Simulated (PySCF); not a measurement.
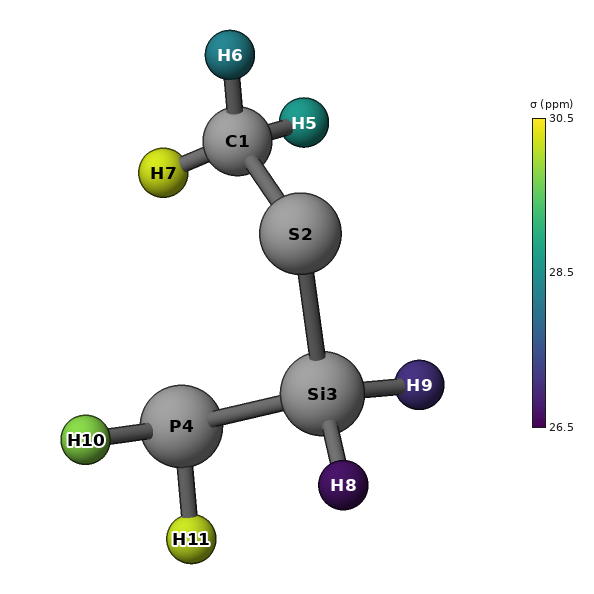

Atoms are coloured by their isotropic NMR shieldings (H only, the others grey). Geometry: a distorted geometry made from a computed GFN2-xTB structure, not a minimum. Level of theory: GIAO PBE0/pcSseg-1 NMR shielding, non-relativistic, gas phase (PySCF 2.14.0).

Which H atom is the most shielded (lowest chemical shift)?

Answer. H7 (30.21 ppm).

Which H atom is the least shielded (highest chemical shift)?

Answer. H8 (26.70 ppm).

How wide is the range of H shifts?

Answer. 3.51 ppm.

List the isotropic NMR shieldings of the H atoms.

```
atom  σ (ppm)
  H5    28.63
  H6    28.27
  H7    30.21
  H8    26.70
  H9    27.08
 H10    29.77
 H11    30.14
```

Time and hardware: the PBE0/pcSseg-1 NMR shielding run behind this (11 atoms in its input) took 8.1 s (wall time) on one thread (processor not recorded).
